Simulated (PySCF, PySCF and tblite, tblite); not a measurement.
# C5H7NO2: telling isomers apart by computed NMR, part 4 of 4

PySCF and tblite. Atoms count from 0. The steps go on from the part before.

### Step 22. Shieldings, isomer A, conformer 1: B3LYP/pcSseg-1

What the job is given:

```
{"job": {"xc": "B3LYP", "basis": "pcSseg-1", "kind": "nmr", "pop": false}, "charge": 0, "multiplicity": 1}
C     -2.505732     0.234227     0.085869
O     -1.399204    -0.633349     0.048596
C     -0.263310    -0.106255     0.596428
C      0.946846    -1.014904     0.411673
C      1.501534     0.147928    -0.432449
C      2.717303     0.784895     0.080130
N      3.679162     1.275197     0.495796
O      0.334660     0.925908    -0.202366
H     -3.358030    -0.300700    -0.350846
H     -2.756366     0.521125     1.124194
H     -2.316692     1.150308    -0.497981
H     -0.458804     0.280956     1.616839
H      0.709155    -1.919292    -0.160871
H      1.513213    -1.262028     1.317035
H      1.651850    -0.076028    -1.503062
```

Log:

```text
coarse grid: 13008 points
cycle   1  E = -399.6034111667  dE =  1.250e+00  |g| = 9.096e-01  |ddm| = 3.510e+00
cycle   2  E = -399.2260421471  dE =  3.774e-01  |g| = 1.661e+00  |ddm| = 1.951e+00
cycle   3  E = -399.7382214197  dE = -5.122e-01  |g| = 2.989e-01  |ddm| = 1.382e+00
cycle   4  E = -399.7545383141  dE = -1.632e-02  |g| = 1.171e-01  |ddm| = 2.458e-01
cycle   5  E = -399.7572223262  dE = -2.684e-03  |g| = 2.374e-02  |ddm| = 9.236e-02
cycle   6  E = -399.7573334729  dE = -1.111e-04  |g| = 7.738e-03  |ddm| = 2.264e-02
cycle   7  E = -399.7573435777  dE = -1.010e-05  |g| = 2.669e-03  |ddm| = 6.821e-03
cycle   8  E = -399.7573447947  dE = -1.217e-06  |g| = 5.097e-04  |ddm| = 2.058e-03
final grid: 127056 points
cycle   9  E = -399.8418956389  dE = -3.543e-05  |g| = 7.145e-03  |ddm| = 2.236e-02
cycle  10  E = -399.8418865924  dE =  9.046e-06  |g| = 1.011e-02  |ddm| = 1.030e-02
cycle  11  E = -399.8419057173  dE = -1.912e-05  |g| = 1.107e-03  |ddm| = 6.228e-03
cycle  12  E = -399.8419059561  dE = -2.389e-07  |g| = 1.616e-04  |ddm| = 9.768e-04
cycle  13  E = -399.8419059589  dE = -2.745e-09  |g| = 1.171e-04  |ddm| = 1.890e-04
cycle  14  E = -399.8419059611  dE = -2.245e-09  |g| = 3.902e-05  |ddm| = 1.028e-04
cycle  15  E = -399.8419059614  dE = -2.556e-10  |g| = 1.816e-05  |ddm| = 3.169e-05
converged SCF energy = -399.8419059614

GIAO shielding tensors (ppm)
atom      isotropic    diamagn.    paramagn.     s11        s22        s33       span
  0 C      123.698     242.943    -119.245     88.844    105.421    176.829     87.985
  1 O      240.342     398.133    -157.790    177.375    257.630    286.023    108.648
  2 C       72.350     244.348    -171.997     49.274     80.337     87.438     38.164
  3 C      141.098     251.049    -109.950    121.720    131.174    170.401     48.681
  4 C      116.279     245.450    -129.172     91.090    102.504    155.243     64.153
  5 C       56.291     259.431    -203.140    -66.567    -59.632    295.072    361.639
  6 N      -54.173     339.764    -393.937   -220.958   -201.827    260.267    481.225
  7 O      228.866     400.120    -171.254    169.958    212.219    304.420    134.462
  8 H       27.805      27.637       0.168     24.078     25.716     33.622      9.544
  9 H       28.472      28.259       0.213     25.050     26.029     34.336      9.286
 10 H       27.776      29.439      -1.663     23.470     26.383     33.474     10.003
 11 H       26.166      31.221      -5.056     22.433     27.334     28.729      6.296
 12 H       28.698      30.324      -1.626     26.061     27.838     32.196      6.135
 13 H       28.589      29.900      -1.311     25.828     27.789     32.149      6.321
 14 H       26.615      27.589      -0.974     22.486     26.608     30.750      8.265
```

Run time: 52 s. Hardware: 1 thread of Intel Xeon at 2.50GHz, shared host; peak memory 1.1 GiB.

In short: HOMO -8.13 eV, LUMO -0.30 eV; dipole 3.91 D.

### Step 23. Shieldings, isomer A, conformer 2: B3LYP/pcSseg-1

What the job is given:

```
{"job": {"xc": "B3LYP", "basis": "pcSseg-1", "kind": "nmr", "pop": false}, "charge": 0, "multiplicity": 1}
C     -2.241765     0.848624     0.146653
O     -1.092402     0.958580     0.936648
C     -0.253061    -0.127500     0.862224
C      0.852682    -0.073600    -0.209526
C      1.794368    -0.058607     1.006725
C      2.660724    -1.230679     1.154810
N      3.340233    -2.160829     1.262941
O      0.693728    -0.069685     1.908087
H     -2.007180     0.824964    -0.934619
H     -2.822982    -0.060026     0.393873
H     -2.864758     1.730090     0.345667
H     -0.841008    -1.069177     0.891027
H      0.849954     0.863894    -0.779146
H      0.944384    -0.937430    -0.878711
H      2.412446     0.848001     1.122704
```

Log:

```text
coarse grid: 13008 points
cycle   1  E = -399.5919865663  dE =  1.268e+00  |g| = 9.203e-01  |ddm| = 3.519e+00
cycle   2  E = -399.1882095998  dE =  4.038e-01  |g| = 1.709e+00  |ddm| = 2.095e+00
cycle   3  E = -399.7325270588  dE = -5.443e-01  |g| = 2.873e-01  |ddm| = 1.490e+00
cycle   4  E = -399.7470720461  dE = -1.454e-02  |g| = 1.261e-01  |ddm| = 2.456e-01
cycle   5  E = -399.7501834469  dE = -3.111e-03  |g| = 2.705e-02  |ddm| = 9.968e-02
cycle   6  E = -399.7503364357  dE = -1.530e-04  |g| = 6.459e-03  |ddm| = 2.384e-02
cycle   7  E = -399.7503444518  dE = -8.016e-06  |g| = 1.991e-03  |ddm| = 5.928e-03
final grid: 127056 points
cycle   8  E = -399.8359719427  dE = -3.109e-05  |g| = 8.163e-03  |ddm| = 2.000e-02
cycle   9  E = -399.8359540294  dE =  1.791e-05  |g| = 1.296e-02  |ddm| = 1.298e-02
cycle  10  E = -399.8359841637  dE = -3.013e-05  |g| = 1.168e-03  |ddm| = 8.622e-03
cycle  11  E = -399.8359844412  dE = -2.775e-07  |g| = 2.891e-04  |ddm| = 1.074e-03
cycle  12  E = -399.8359844445  dE = -3.271e-09  |g| = 2.681e-04  |ddm| = 3.571e-04
cycle  13  E = -399.8359844592  dE = -1.479e-08  |g| = 3.070e-05  |ddm| = 1.732e-04
cycle  14  E = -399.8359844594  dE = -1.546e-10  |g| = 1.579e-05  |ddm| = 3.364e-05
converged SCF energy = -399.8359844594

GIAO shielding tensors (ppm)
atom      isotropic    diamagn.    paramagn.     s11        s22        s33       span
  0 C      125.870     243.727    -117.857     94.657    105.648    177.304     82.647
  1 O      250.222     397.592    -147.370    198.715    250.233    301.717    103.002
  2 C       71.293     245.434    -174.141     48.833     70.112     94.934     46.101
  3 C      140.054     247.548    -107.494    124.668    127.651    167.844     43.175
  4 C      116.467     250.398    -133.931     90.374    103.197    155.830     65.455
  5 C       56.401     259.604    -203.203    -66.378    -59.384    294.965    361.344
  6 N      -54.826     339.245    -394.071   -221.333   -202.707    259.562    480.895
  7 O      228.292     399.284    -170.991    162.313    214.440    308.125    145.813
  8 H       28.402      30.529      -2.127     24.439     26.463     34.303      9.864
  9 H       28.396      28.785      -0.389     24.957     26.047     34.184      9.228
 10 H       27.684      27.510       0.174     23.945     25.552     33.555      9.610
 11 H       26.260      31.638      -5.378     23.111     27.746     27.923      4.812
 12 H       28.822      30.929      -2.107     26.574     27.869     32.022      5.449
 13 H       28.716      31.077      -2.361     25.758     28.276     32.113      6.355
 14 H       26.560      27.135      -0.575     22.458     26.563     30.659      8.201
```

It took 47 s on 1 thread of Intel Xeon at 2.50GHz, shared host; peak memory 1.1 GiB.

This run: HOMO -7.72 eV, LUMO -0.33 eV; dipole 4.84 D.

### Step 24. The ensemble, isomer A: properties at B3LYP/pcSseg-1

What the job is given:

```
{"job": {"study": "conf", "smiles": "CO[C@H]1C[C@H](C#N)O1", "search": {"seed": 7788, "n_embed": 60, "ff_keep": 14, "window": 2.5, "nmax": 4, "temps": [250, 298.15, 350], "t_ref": 298.15, "order": 0.002, "geom": true}, "level": {"nmr": {"xc": "B3LYP", "basis": "pcSseg-1"}, "change": "B3LYP/pcSseg-1"}, "kind": "conf"}, "charge": 0, "multiplicity": 1}
C     -2.505732     0.234227     0.085869
O     -1.399204    -0.633349     0.048596
C     -0.263310    -0.106255     0.596428
C      0.946846    -1.014904     0.411673
C      1.501534     0.147928    -0.432449
C      2.717303     0.784895     0.080130
N      3.679162     1.275197     0.495796
O      0.334660     0.925908    -0.202366
H     -3.358030    -0.300700    -0.350846
H     -2.756366     0.521125     1.124194
H     -2.316692     1.150308    -0.497981
H     -0.458804     0.280956     1.616839
H      0.709155    -1.919292    -0.160871
H      1.513213    -1.262028     1.317035
H      1.651850    -0.076028    -1.503062
```

Log:

```text
conformer  sym    E(xTB)   E(DFT)   G(298.15 K)  weight  dipole/D
    1     C1      0.000    0.000    0.000   0.9979    3.914
    2     C1      3.694    3.639    3.639   0.0022    4.843

mean shielding (ppm) by class
class atoms           250 K   298.15 K      350 K
  0 C  0            123.699    123.703     123.71
  1 O  1            240.349    240.364    240.395
  2 C  2             72.349     72.348     72.344
  3 C  3            141.098    141.096    141.093
  4 C  4            116.279    116.279     116.28
  5 C  5             56.291     56.291     56.292
  6 N  6            -54.173    -54.174    -54.176
  7 O  7            228.865    228.864    228.863
  8 H  8,9,10        28.018     28.018     28.018
  9 H  11            26.166     26.166     26.166
 10 H  12            28.698     28.698     28.699
 11 H  13            28.589     28.589     28.589
 12 H  14            26.615     26.615     26.614
```

Run time: 99 s. Hardware: 1 thread of Intel Xeon at 2.50GHz, shared host. This counts the runs that the step sums up.

Against the first level, at 298 K (shifts, ppm; largest changes first):

| atoms | PBE0/pcSseg-1 in chloroform | B3LYP/pcSseg-1 | change |
| --- | --- | --- | --- |
| N6 | 303.5 | 317.7 | +14.2 |
| O7 | 97.8 | 105.2 | +7.4 |
| C5 | 128.6 | 122.9 | -5.7 |
| O1 | 89.9 | 93.7 | +3.8 |
| C2 | 106.1 | 106.9 | +0.8 |
| C3 | 37.5 | 38.1 | +0.6 |
| C0 | 55.2 | 55.5 | +0.3 |
| H14 | 5.04 | 4.77 | -0.28 |
| H13 | 3.04 | 2.79 | -0.24 |
| H12 | 2.86 | 2.68 | -0.18 |

Weights: from B3LYP/def2-TZVP in chloroform energies 1: 98 %, 2: 2 %; from B3LYP/pcSseg-1 energies 1: 100 %, 2: 0 % (with a dispersion term where the level has one and the same thermal terms, so they don't follow from the SCF energies alone). Times: 6.4 min and 99 s.

### Step 25. The test of assignment

What the job is given:

```
{"job": {"study": "set", "relation": "diastereomers", "members": [{"smiles": "[CH3:1][O:2][C@H:3]1[CH2:4][C@H:5]([C:6]#[N:7])[O:8]1"}, {"smiles": "[CH3:1][O:2][C@@H:3]1[CH2:4][C@H:5]([C:6]#[N:7])[O:8]1"}], "charge": 0, "search": {"seed": 7788, "n_embed": 60, "ff_keep": 14, "window": 2.5, "nmax": 4, "temps": [250, 298.15, 350], "t_ref": 298.15, "order": 0.002, "geom": true}, "level": {"nmr": {"xc": "PBE0", "basis": "pcSseg-1", "solvent": "chloroform"}, "sp": {"xc": "B3LYP", "basis": "def2-TZVP", "solvent": "chloroform"}, "j": {"xc": "B3LYP", "basis": {"default": "6-31G*", "H": "pcJ-1"}, "nuclei": ["H", "F", "P", "Si", "B"], "top": 4}}, "dp4": {"C": [1.5, 10], "H": [0.12, 10]}, "second_levels": [{"nmr": {"xc": "B3LYP", "basis": "pcSseg-1"}, "wide": true, "change": "B3LYP/pcSseg-1"}], "kind": "set"}, "charge": 0, "multiplicity": 1}
C     -2.505732     0.234227     0.085869
O     -1.399204    -0.633349     0.048596
C     -0.263310    -0.106255     0.596428
C      0.946846    -1.014904     0.411673
C      1.501534     0.147928    -0.432449
C      2.717303     0.784895     0.080130
N      3.679162     1.275197     0.495796
O      0.334660     0.925908    -0.202366
H     -3.358030    -0.300700    -0.350846
H     -2.756366     0.521125     1.124194
H     -2.316692     1.150308    -0.497981
H     -0.458804     0.280956     1.616839
H      0.709155    -1.919292    -0.160871
H      1.513213    -1.262028     1.317035
H      1.651850    -0.076028    -1.503062
```

Log:

```text
isomer  G rel   conformers  SMILES
A     0.000      2   CO[C@H]1C[C@H](C#N)O1
B     0.061      2   CO[C@@H]1C[C@H](C#N)O1

signals of isomer A at the second level: probabilities [0.99423, 0.00577]
```

The 2 candidates (diastereomers), with energies and dipoles from their ensembles above, at 298 K; shieldings at PBE0/pcSseg-1 in chloroform:

| isomer | SMILES | conformers | ΔE | ΔG | μ rms (D) |
| --- | --- | --- | --- | --- | --- |
| A | CO[C@H]1C[C@H](C#N)O1 | 2 | 0.00 | 0.00 | 4.68 |
| B | CO[C@@H]1C[C@H](C#N)O1 | 2 | 0.16 | 0.06 | 5.17 |

Energies in kcal/mol.

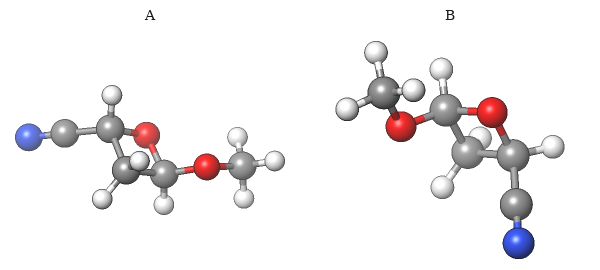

The leading conformer of each candidate.

The signals of isomer A, computed at a second level (B3LYP/pcSseg-1), stand in for a spectrum. The test takes 5 C values, 5 H values (hydrogens on carbon alone). Each candidate's shieldings are matched to them by assigned atoms (like hydrogens of one group may swap) by a straight-line fit, or by a shift alone where signals are few or close (slope 1; a small slope inflates the errors), and the errors are weighed by Student-t tails (C: width 1.5 ppm, H: width 0.12 ppm).

| candidate | C slope | C mean error | C largest | H slope | H mean error | H largest | P(C) | P(H) | P(all) |
| --- | --- | --- | --- | --- | --- | --- | --- | --- | --- |
| A | 1.05 | 1.2 | 3.0 | 1.00 | 0.07 | 0.13 | 57.1 | 99.2 | 99.4 |
| B | 1.06 | 1.4 | 2.7 | 0.96 | 0.15 | 0.28 | 42.9 | 0.8 | 0.6 |

Errors in ppm, probabilities in per cent.

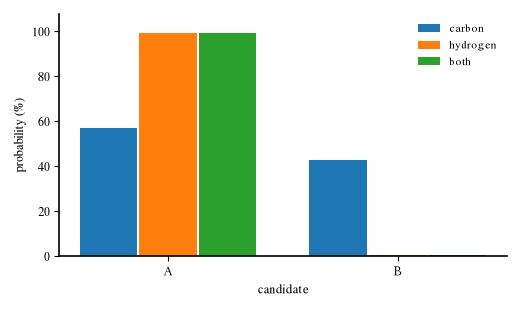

Probabilities for the signals of isomer A.

### Step 26. What came out

The summary covers parts 1 to 4.

```
                                                        quantity                                                value
                                            conformers, isomer A  2; the first in weight is no. 1 (C1), 98 % at 298 K
                               root-mean-square dipole, isomer A                                               4.68 D
averaged $^{13}$C shifts, isomer A (PBE0/pcSseg-1 in chloroform)                   128.6, 106.1, 63.0, 55.2, 37.5 ppm
 averaged $^{1}$H shifts, isomer A (PBE0/pcSseg-1 in chloroform)                     5.34, 5.04, 3.40, 3.04, 2.86 ppm
                                            conformers, isomer B  2; the first in weight is no. 1 (C1), 78 % at 298 K
                               root-mean-square dipole, isomer B                                               5.17 D
averaged $^{13}$C shifts, isomer B (PBE0/pcSseg-1 in chloroform)                   127.7, 105.7, 63.0, 53.2, 35.9 ppm
 averaged $^{1}$H shifts, isomer B (PBE0/pcSseg-1 in chloroform)                     5.23, 4.99, 3.52, 3.27, 2.64 ppm
                                           lowest in free energy             A, B, within 0.5 kcal/mol of one another
                                   signals of A (B3LYP/pcSseg-1)                                     best fit A, 99 %
```

Conformer 1 leads for isomer A with 98 % at 298 K, and its share goes from 99 % at 250 K to 97 % at 350 K. Conformer 1 leads for isomer B with 78 % at 298 K, and its share goes from 80 % at 250 K to 75 % at 350 K. Among conformers of isomer B over 5 %, H13 differs by 0.78 ppm, while the average moves by 0.04 ppm from 250 to 350 K. Between PBE0/pcSseg-1 in chloroform and B3LYP/pcSseg-1, N6 of isomer A changes most, by 14.2 ppm; the energies behind both averages, dispersion terms included where typed, rank the same conformer first. The test names the right isomer, A, with 99 %. The stand-in spectrum is computed, so it shares geometries and errors with the candidates; a measured one would test harder.
